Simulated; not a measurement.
# Y: single-point calculation

The run: single-point calculation of Y (P6₃/mmc, 2 atoms in the cell). Method and program: DFT PBEsol, scalar-relativistic, plane waves, PAW, no spin polarisation.

It belongs to a series of runs on one base structure; here: bands on a fine mesh, Fermi surface. Figures and captions count atoms from 1; the log counts them from 0 in places.

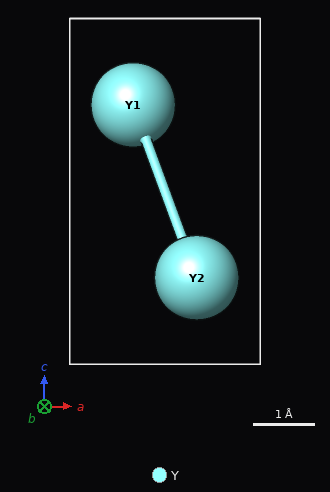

*The structure (ball-and-stick view of the cell of the calculation, along the b axis; atoms are numbered from 1 in the order of the input). An atom can appear more than once, as a periodic image.*

### Results in brief

| quantity | value |
| --- | --- |
| outcome | converged |
| space group (tolerance 0.01 Å) | P6₃/mmc (194) |
| electrons treated | 22 |
| free energy | −7590.1246 eV |
| Fermi energy | 9.141 eV |
| gap on the k-point mesh | none (metallic) |
| pressure | −2.22 GPa |
| largest force (length of the vector) | under 0.001 eV/Å |
| hardware | 4 threads of Arm Neoverse V1, 24 GiB of memory available, shared host |
| wall time | 3 s (CPU time 11 s) |
| peak memory | 0.41 GiB |

### The input
```yaml
crystal:
  lattice:
    - [3.650000672, 0.0, 0.0]
    - [-1.825000336, 3.1609933058, 0.0]
    - [0.0, 0.0, 5.7341510557]
  atoms:
    - { symbol: "Y", position: [0.3333333333, 0.6666666667, 0.75] }
    - { symbol: "Y", position: [0.6666666667, 0.3333333333, 0.25] }
basis:
  ecutwfc: 420
  ecutrho_ratio: 4
kpoints:
  mp_grid: { grid: [10, 10, 6] }
hamiltonian:
  xc: pbesol
scf:
  occupations: { method: gaussian, width: 0.05 }
output:
  forces: true
  stress: true
  eigenvalues: true
  eigenstates:
    nscf_kmesh: { grid: [20, 20, 10] }
    de_dk: true
    e_range: [-2.5, 2.5]
  write_density: true
  write_potential: true
  elf: true
  volumetric_format: npy
```

Command:
```bash
dft run input.yaml --threads 4 --pin off --max-ram 9216MiB --backend cpu --events-out ev --progress --plain --runs-dir out
```

### The program's output
```
Engine: dft, aarch64-unknown-linux-gnu
Pseudopotentials: kind: paw
Pseudopotential: Y, paw, valence charge 11, recommended cutoff 420 eV (normal), Y.paw
Functional definition: PBEsol
  exchange = pbesol_x
  correlation = pbesol_c
Crystal: 2 atoms, lattice volume = 66.159 Å³
Basis set: ecut = 420 eV, 1291 PW (Γ), exchange–correlation on 50×50×80 points (8 copies of the dense FFT grid, shifted against one another)
Bands: 15, of which v1, the nominal top of the filled ones, is band 11 counted from 1 (10 counted from 0)
Symmetry: 24 space group operations
Space group: P63/mmc (ITA 194), of the structure as read, at distance tolerance 4.0e-5 Å
k-points: 56 of 600
Non-local potential: Y, projectors of the file, l = 0: 3, l = 1: 2, l = 2: 2, l = 3: 1
PAW form: soft (Blöchl's): semilocal exchange-correlation on the pseudo side does not see the compensation charge
PAW frozen core: Y, regenerated for the run's functional, and the local potential with it (the file was generated under x = pbe(κ = 0.804, μ = 0.2195149727645171), c = pbe(β = 0.06672455060314922))
PAW one-centre angular grid: Y, 590 points (default); XC on 64 Gauss nodes
Initial density: superposition of atomic densities (neutral atoms: chi_scale 0, normalization atom), corrected by the library's trained network
Initial wavefunctions: pseudopotential atomic-orbital guess
Functional: x = pbesol(κ = 0.804, μ = 0.12345679012345678), c = pbesol(β = 0.046)
SCF iter   1: F=—  HF=-7590.125035 eV  |F-HF|=—  |Δ(HF+E_count)|=         —  Δρ=2.26e-3  dr2=2.32e-3  ethr=1.77e-3  ⟨swp⟩=4.5  Hψ=3699  notcnv=0
preconditioner: auto → Kerker (q_TF=auto, 2.271 Å⁻¹)  [metal: Δε(μ)=0.024 eV  Ē_g=2.529 eV  σ=0.050 eV  W_gap=0.27  n_scr=22 (ndim 8)  ℏωp=11.2 eV  f_vac=0.000  D(μ)=2.34/eV (n_scr^D=22)]
SCF iter   2: F=—  HF=-7590.124682 eV  |F-HF|=—  |Δ(HF+E_count)|=   3.53e-4  Δρ=1.23e-3  dr2=6.93e-4  ethr=1.05e-5  ⟨swp⟩=2.1  Hψ=1794  notcnv=0
SCF iter   3: F=—  HF=-7590.124660 eV  |F-HF|=—  |Δ(HF+E_count)|=   2.25e-5  Δρ=2.21e-4  dr2=4.89e-5  ethr=3.15e-6  ⟨swp⟩=1.7  Hψ=939  notcnv=0
SCF iter   4: F=—  HF=-7590.124640 eV  |F-HF|=—  |Δ(HF+E_count)|=   1.94e-5  Δρ=7.24e-5  dr2=3.61e-6  ethr=2.22e-7  ⟨swp⟩=2.6  Hψ=1250  notcnv=0
SCF iter   5: F=—  HF=-7590.124639 eV  |F-HF|=—  |Δ(HF+E_count)|=   9.46e-7  Δρ=1.32e-5  dr2=9.17e-8  ethr=1.64e-8  ⟨swp⟩=2.0  Hψ=1399  notcnv=0
SCF iter   6: F=—  HF=-7590.124639 eV  |F-HF|=—  |Δ(HF+E_count)|=   2.60e-7  Δρ=2.85e-6  dr2=4.03e-9  ethr=4.17e-10  ⟨swp⟩=2.6  Hψ=1436  notcnv=0
SCF iter   7: F=—  HF=-7590.124639 eV  |F-HF|=—  |Δ(HF+E_count)|=  8.66e-10  Δρ=7.87e-7  dr2=3.58e-10  ethr=1.83e-11  ⟨swp⟩=2.5  Hψ=1381  notcnv=0
SCF iter   8: F=—  HF=-7590.124639 eV  |F-HF|=—  |Δ(HF+E_count)|=  1.36e-10  Δρ=1.43e-7  dr2=1.27e-11  ethr=1.63e-12  ⟨swp⟩=2.5  Hψ=1364  notcnv=0
SCF iter   9: F=-7590.124639 eV  HF=-7590.124639 eV  |F-HF|=3.64e-12  |Δ(HF+E_count)|=  7.28e-12  Δρ=1.14e-8  dr2=8.22e-14  ethr=1.00e-12  ⟨swp⟩=5.7  Hψ=3252  notcnv=0
SCF 1 converged in 9 iterations: F = -7590.124639 eV  dr2 = 8.22e-14
  greatest PAW one-centre occupation: 0.993 electrons in one spin orbital (limit 2), on the Y atom at site 1 (counted from 0), in its partial waves of l = 0
NSCF: frozen V_eff on 264 k-points
SCF converged after 9 iterations
Free energy (F): -7590.124639 eV
Harris-Foulkes:  -7590.124639 eV  (|F-HF|=3.64e-12)
Internal energy: -7590.121693 eV  (E = F + TS)
E sigma→0 (E₀):  -7590.123166 eV
Entropy (-TS):   -0.002946 eV (-1.473 meV/atom)
Fermi energy:    9.141271 eV
--- Per-component energies (eV) ---
  E_band       = -247.175880
  E_kinetic    = 607.974408
  E_local      = -1236.445815  (includes V_loc(G=0)·N_el)
  E_nonlocal   = 103.459183
  E_hartree    = 390.876830
  E_xc         = -342.144324
  E_vxc        = -394.622158  (∫ρ·V_xc dr)
  E_paw        = -5546.860685  (= ΣΔE_a)
  E_vpaw       = -109.295155  (= ΣTr[D̂ρ^β])
  E_aug_tail   = 0.000005  (compensation charges beyond the density's cutoff)
  E_ewald      = -1567.278840
  E_core_change = 0.297546  (= ΣΔE_core)
  E_smearing   = -0.002946  (= −TS)
  E_closure    = -0.000000  (closes the sum)
  Σ components = -7590.124639   (vs F -7590.124639, Δ=0.00e0)
--- Forces (eV/Å), atoms counted from 1 ---
  atom   1  Y      0.00000000     0.00000000     0.00000000
  atom   2  Y      0.00000000     0.00000000     0.00000000
  max |Σ_I F_I| component: 1.85e-17 eV/Å
--- Stress (GPa, compression-positive) ---
       -1.845164       0.000000       0.000000
        0.000000      -1.845164       0.000000
        0.000000       0.000000      -2.982018
  P = ⅓ Tr σ = -2.2241 GPa (-22.241 kbar)
--- Band table (eV; the first three rows and the last of 56) ---
  k-point 0: bands = ["-33.4438", "-33.3718", "-13.7454", "-13.2788", "-13.2788", "-13.1908", "-13.1908", "-13.1563", "4.4855", "7.2863", "10.0048", "10.8741", "10.8741", "11.1614", "11.4701"]
  k-point 1: bands = ["-33.4390", "-33.3767", "-13.7080", "-13.2729", "-13.2729", "-13.1980", "-13.1968", "-13.1968", "4.6647", "7.1470", "9.8656", "10.7837", "10.7837", "10.9887", "11.3231"]
  k-point 2: bands = ["-33.4259", "-33.3900", "-13.6044", "-13.3102", "-13.2569", "-13.2569", "-13.2129", "-13.2129", "5.1710", "6.6561", "9.7964", "10.5559", "10.7110", "10.7110", "11.0311"]
  k-point 55: bands = ["-33.3694", "-33.3694", "-13.6321", "-13.6321", "-13.4745", "-13.4745", "-13.2594", "-13.2594", "8.4218", "8.4218", "9.0858", "9.0858", "9.5498", "9.5498", "11.8054"]
--- Fermi surface from the table of eigenstates, both spin states counted (twice the sheets' area in a run without spin) ---
  How far the three rows differ hints at the mesh's error and does not bound it.
  reading                E - E_F (eV)   area (Å⁻²)  resistivity times mean free path along x, y, z (Ω·m²), under one mean free path over the surface
  by tetrahedra                0.0001       29.202  1.5089e-15  1.5089e-15  6.4926e-16
  by the states' slopes       -0.0010       28.319  1.5159e-15  1.5159e-15  6.8512e-16
  on every second point       -0.0149       26.866  1.3633e-15  1.3633e-15  8.5520e-16
```

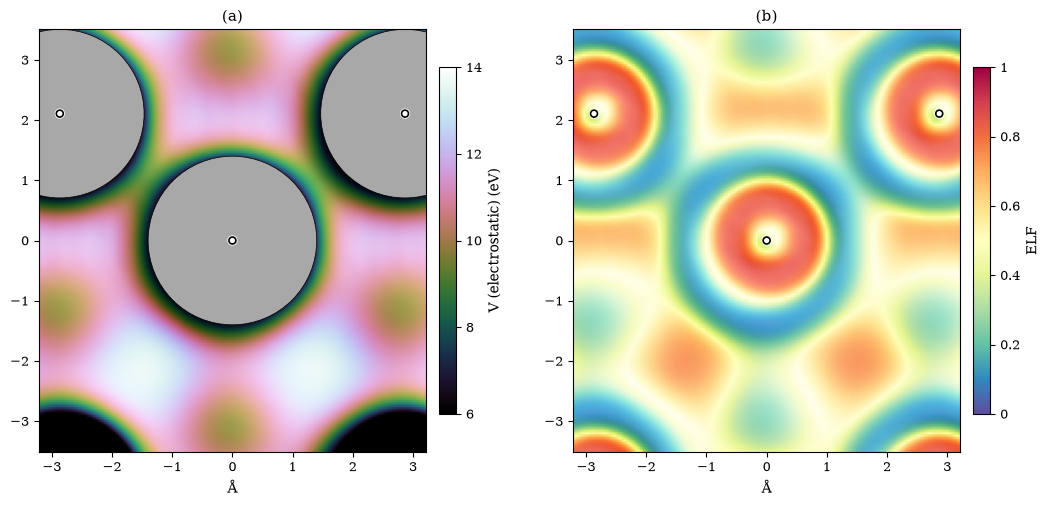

*(a) electrostatic potential (local pseudopotential plus Hartree) felt by an electron; (b) electron localisation function on the (110) plane of the conventional cell. Circles mark the nuclei in the plane (Y). Grey discs, where drawn, cover atomic cores.*

Y–Y (3.56 Å): the ELF is about 0.20 at the midpoint (no localised pair between them).  The strong features right at Y lie inside the PAW spheres (semicore, d or f shells) and say nothing about bonding. Outside the cores the potential energy rises away from the atoms and is highest about 2.5 Å from the nearest atoms; outside the discs it spans about 7 eV, and its zero is arbitrary. In a PAW calculation such maps are meaningful between the atoms, not at the nuclei.

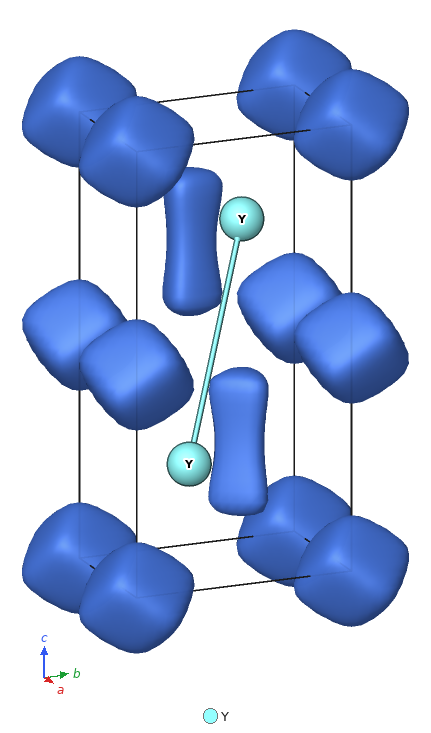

*Isosurface of the electron localisation function at 0.6 (blue), seen slightly off an axis. Core shells and regions of very low density are left out. Sticks mark near contacts. The outline is the cell set on symmetry axes.*

Along the contacts the grid gives the following. Y–Y (3.56 Å): the ELF is about 0.20 at the midpoint; no shared electron pair. Y–Y (3.65 Å): the ELF is about 0.25 at the midpoint (no shared electron pair).

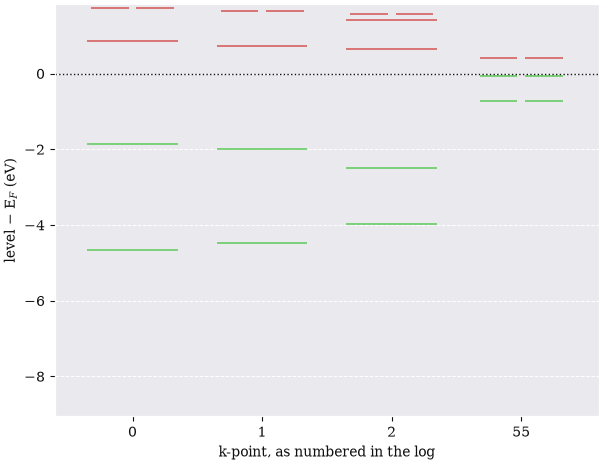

*Kohn–Sham levels near the Fermi level (dotted) at the few k-points that the log prints; levels within 0.02 eV of each other stand side by side.*

The system is metallic on the full mesh.
